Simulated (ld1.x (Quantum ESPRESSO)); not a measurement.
Pseudopotential generation for Ac

Actinium (Ac, Z = 89), core [Rn], reference valence 6d1 7s2 7p0, valence charge 3. Level asked for: RRKJ potential, PBEsol, scalar-relativistic, made with ld1.x (Quantum ESPRESSO) 7.5.

### Input file
```
 &input
   title='Ac', zed=89., rel=1, dft='PBESOL', iswitch=3,
   config='[Rn] 5f-2 6d1 7s2 7p0',
   nld=4, rlderiv=4.25, eminld=-2.0, emaxld=5.0, deld=0.02
 /
 &inputp
   pseudotype=2, tm=.false., lloc=1,
   nlcc=.false.,
   file_pseudopw='Ac.UPF', file_wfcaegen='ae.wfc', file_wfcncgen='nc.wfc', file_beta='beta', file_chi='chi'
 /
4
7S  1  0   2.00   0.00  3.30  3.30  0.0
6D  3  2   1.00   0.00  3.90  3.90  0.0
5F  4  3  -2.00   0.40  3.05  3.05  0.0
7P  2  1   0.00   0.00  3.85  3.85  0.0
 &test
   configts(1)='6d1 7s2 7p0'
 /
```

Hardware: 1 CPU thread, shared host.

Launched with:
```bash
ld1.x < Ac.in > Ac.out
```

### The program's output
```
     Program LD1 v.7.5
     --------------------------- All-electron run ----------------------------

     Ac
     scalar relativistic calculation

     atomic number is 89.00
     dft =PBESOL   lsd =0 sic =0 latt =0  beta=0.20 tr2=1.0E-14
     Exchange-correlation= PBESOL
                           (   1   4  10   8   0   0   0)
     mesh =1289 r(mesh) = 100.62127 a.u. xmin = -7.00 dx = 0.01250
     1 Ry =  13.60569312 eV, c = 137.03599908

     n l     nl                  e(Ry)          e(Ha)          e(eV)
     1 0     1S 1( 2.00)     -7870.9369     -3935.4684   -107089.5519
     2 0     2S 1( 2.00)     -1453.0491      -726.5246    -19769.7402
     2 1     2P 1( 6.00)     -1219.7391      -609.8696    -16595.3965
     3 0     3S 1( 2.00)      -362.3297      -181.1649     -4929.7470
     3 1     3P 1( 6.00)      -297.0282      -148.5141     -4041.2748
     4 0     4S 1( 2.00)       -90.0001       -45.0001     -1224.5139
     4 1     4P 1( 6.00)       -68.6513       -34.3257      -934.0486
     3 2     3D 1(10.00)      -237.6072      -118.8036     -3232.8112
     5 0     5S 1( 2.00)       -19.3121        -9.6561      -262.7550
     5 1     5P 1( 6.00)       -12.8668        -6.4334      -175.0611
     4 2     4D 1(10.00)       -46.2327       -23.1164      -629.0286
     6 0     6S 1( 2.00)        -2.9875        -1.4938       -40.6476
     5 2     5D 1(10.00)        -5.8872        -2.9436       -80.1000
     4 3     4F 1(14.00)       -22.1075       -11.0537      -300.7878
     6 1     6P 1( 6.00)        -1.4802        -0.7401       -20.1393
     6 2     6D 1( 1.00)        -0.1668        -0.0834        -2.2697
     7 0     7S 1( 2.00)        -0.2921        -0.1460        -3.9741
     7 1     7P 1( 0.00)        -0.0856        -0.0428        -1.1644

     final scf error:  5.6E-15 reached in  31 iterations

     Etot =  -51394.888394 Ry,  -25697.444197 Ha, -699263.079574 eV

     Ekin =   59714.140018 Ry,   29857.070009 Ha,  812452.264190 eV
     Encl = -129502.244653 Ry,  -64751.122327 Ha,-1761967.799493 eV
     Eh   =   19270.016174 Ry,    9635.008087 Ha,  262181.926533 eV
     Exc  =    -876.799932 Ry,    -438.399966 Ha,  -11929.470804 eV

     normalization and overlap integrals

     s(1S/1S) =  1.000000  <r> =   0.0143  <r2> =    0.0003  r(max) =   0.0086
     s(2S/2S) =  1.000000  <r> =   0.0602  <r2> =    0.0043  r(max) =   0.0510
     s(2P/2P) =  1.000000  <r> =   0.0556  <r2> =    0.0038  r(max) =   0.0428
     s(3S/3S) =  1.000000  <r> =   0.1552  <r2> =    0.0276  r(max) =   0.1439
     s(3P/3P) =  1.000000  <r> =   0.1588  <r2> =    0.0293  r(max) =   0.1457
     s(4S/4S) =  1.000000  <r> =   0.3377  <r2> =    0.1286  r(max) =   0.3203
     s(4P/4P) =  1.000000  <r> =   0.3626  <r2> =    0.1493  r(max) =   0.3409
     s(3D/3D) =  1.000000  <r> =   0.1442  <r2> =    0.0243  r(max) =   0.1193
     s(5S/5S) =  1.000000  <r> =   0.7138  <r2> =    0.5694  r(max) =   0.6696
     s(5P/5P) =  1.000000  <r> =   0.8047  <r2> =    0.7268  r(max) =   0.7493
     s(4D/4D) =  1.000000  <r> =   0.3774  <r2> =    0.1640  r(max) =   0.3452
     s(6S/6S) =  1.000000  <r> =   1.5983  <r2> =    2.8541  r(max) =   1.4533
     s(5D/5D) =  1.000000  <r> =   0.9609  <r2> =    1.0501  r(max) =   0.8597
     s(4F/4F) =  1.000000  <r> =   0.3788  <r2> =    0.1688  r(max) =   0.3009
     s(6P/6P) =  1.000000  <r> =   1.9754  <r2> =    4.3959  r(max) =   1.7531
     s(6D/6D) =  1.000000  <r> =   3.5440  <r2> =   14.9738  r(max) =   2.6482
     s(7S/7S) =  1.000000  <r> =   4.3168  <r2> =   21.0040  r(max) =   3.7579
     s(7P/7P) =  1.000000  <r> =   6.2534  <r2> =   44.7730  r(max) =   5.2011

     ------------------------ End of All-electron run ------------------------

     --------------------- Generating NC pseudopotential ---------------------

      Generating local pot.: lloc=1, matching radius rcloc =   3.8500
     Message from routine compute phi:
     negative determinant

      ld=   0.221508 f2ae -0.306232 faenor  0.232922
           0        1290        1289   100.62126633126432

 %%%%%%%%%%%%%%%%%%%%%%%%%%%%%%%%%%%%%%%%%%%%%%%%%%%%%%%%%%%%%%%%%%%%%%%%%%%%%%
     Error in routine compute_chi (1):
     n is too large
 %%%%%%%%%%%%%%%%%%%%%%%%%%%%%%%%%%%%%%%%%%%%%%%%%%%%%%%%%%%%%%%%%%%%%%%%%%%%%%

     stopping ...
```

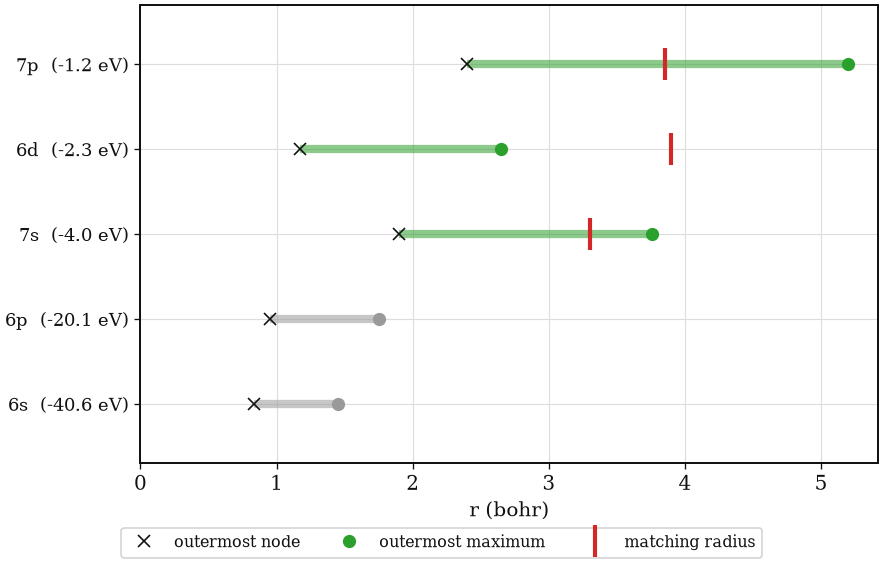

Outer shells of the all-electron reference atom: each bar runs from the outermost node (or the nucleus) to the outermost maximum of u(r); the tick is the radius chosen for the pseudo-wave. Shells without a tick have no pseudo-wave of their own. Levels, nodes and maxima are from ld1.x, scalar-relativistic.

- Radii against the shells: 7s: 3.30 bohr, between node and maximum; 6d: 3.90 bohr, outside the maximum; 7p: 3.85 bohr, between node and maximum.

### What the run reported

| quantity | value |
| --- | --- |
| outcome | ended with an error |

### Diagnosis

The generator stopped with the message “compute_chi: n is too large”. In words: the routine that builds χ = (ε − T − V_loc)φ ran off the radial mesh.

Time and hardware: the run behind this lasted 0.19 s of wall time on one thread (processor not recorded).
